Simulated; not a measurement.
HCN···N2 (SMILES C#N.N#N)

Input

```
crystal:
  periodic: [false, false, false]
  atoms:
    - {symbol: C, position_ang: [-0.201481, -0.161854, -1.595571]}
    - {symbol: N, position_ang: [-0.346601, -0.278801, -2.726116]}
    - {symbol: H, position_ang: [-0.065640, -0.052367, -0.539505]}
    - {symbol: N, position_ang: [0.209344, 0.168258, 1.649690]}
    - {symbol: N, position_ang: [0.342874, 0.275430, 2.725082]}
basis:
  gaussian: {orbitals: "def2-TZVPPD.json"}
hamiltonian: {xc: pbe0, dispersion: d4}
output: {orbitals: {seedname: orbitals}}
```

Command:

```sh
dft run in.yaml --threads 2 --pin off --events-out ev --progress --plain --max-ram 5222MiB
```

Geometry: rigid move from PBE0-D4/def2-TZVP.

Computed with an electronic-structure code, RKS PBE0-D4/def2-TZVPPD.

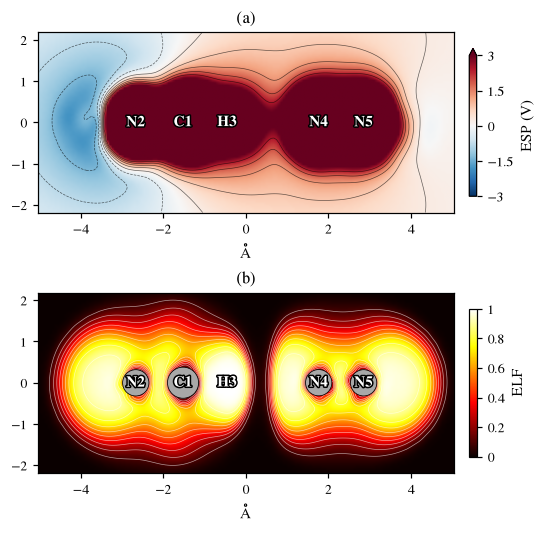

Figure 1. (a) electrostatic potential; (b) ELF on a plane that holds the molecular axis. Grey discs cover the atomic cores in the ELF map.

### Interpret the plot.

The plane passes through C, N and H nuclei. N4···H3 (2.22 Å): the ELF dips to about 0.05 between them. N–N (1.09 Å): the ELF peaks at about 0.85 between the atoms (a multiple bond). C–N (1.15 Å): the ELF peaks at about 0.85 between the atoms: a multiple bond. C–H (1.07 Å): the ELF climbs to about 1 towards the hydrogen, as it does in any bond to H (a covalent bond by its length). The ELF also peaks beside N5 and N2, away from the bonds: lone-pair regions. Outside the dense part of the complex the potential is most negative (−1.8 V) near N2.

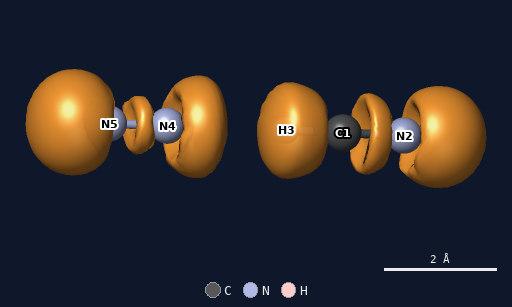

Figure 2. Isosurface of the electron localisation function at 0.8 (orange), seen from one side. Only the valence region is drawn (cores and ρ < 0.01 e/Å³ removed).

### What do the ELF domains correspond to?

At this value the surface marks out one region between bonded C–N atoms (shared pairs), one region between bonded N–N atoms (shared pairs), one region around a hydrogen nucleus and three lobes on N, pointing away from the bonds (lone pairs).

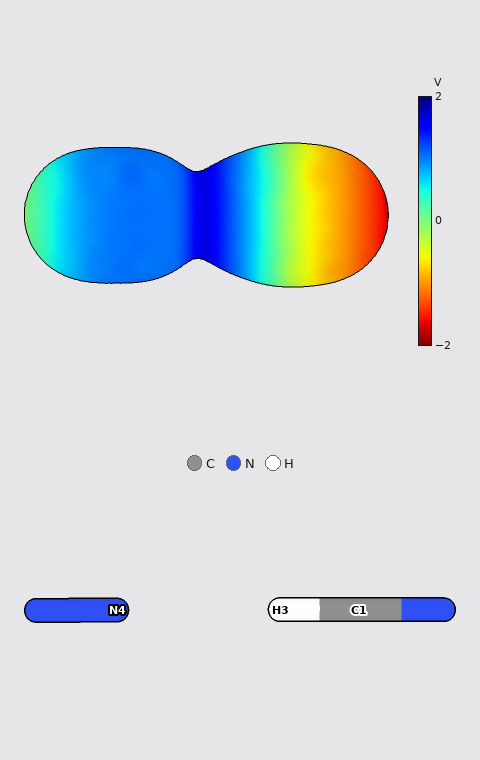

Figure 3. The molecular electrostatic potential painted on the density surface at 0.002 e/bohr³, seen at a tilt; red is negative and blue positive. The bare structure is drawn below in the same view.

### Where is the surface potential most negative and most positive?

The most negative region (about −1.7 V, or −39 kcal/mol for a unit charge) lies over N2, the most positive (about +1.6 V, or +37 kcal/mol for a unit charge) over H3. N2 is a likely acceptor of a hydrogen bond.

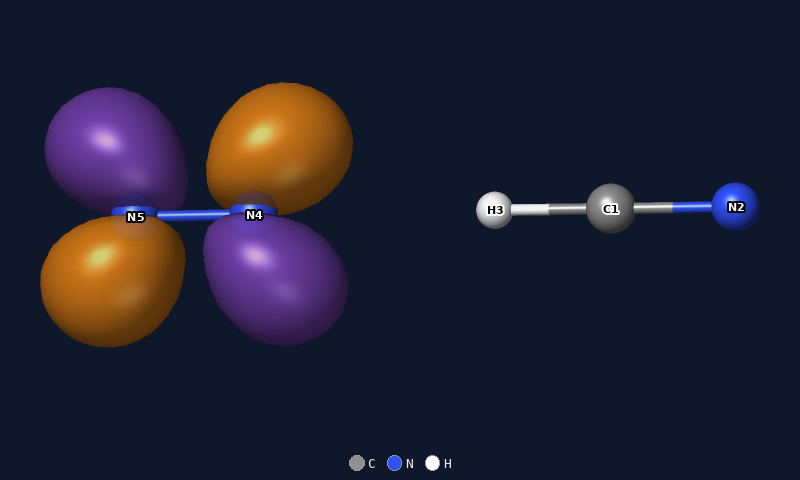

Figure 4. The LUMO at ±0.2 Å⁻³ᐟ² (orange and purple are the two phases), seen from one side.

### What is the character of this orbital?

It lies mainly on N5 (about 50 %) and N4 (about 45 %); it vanishes on the molecular axis (π type); π-antibonding (π*) across N5–N4. It is one of a degenerate set, so its orientation is arbitrary. Its energy is −1.27 eV.

The PBE0-D4/def2-TZVPPD run behind this (5 atoms in its input) took 0.75 s of wall time on 2 threads of Intel Xeon 6975P-C. The host was shared, so the time is rough. The program was a development build.
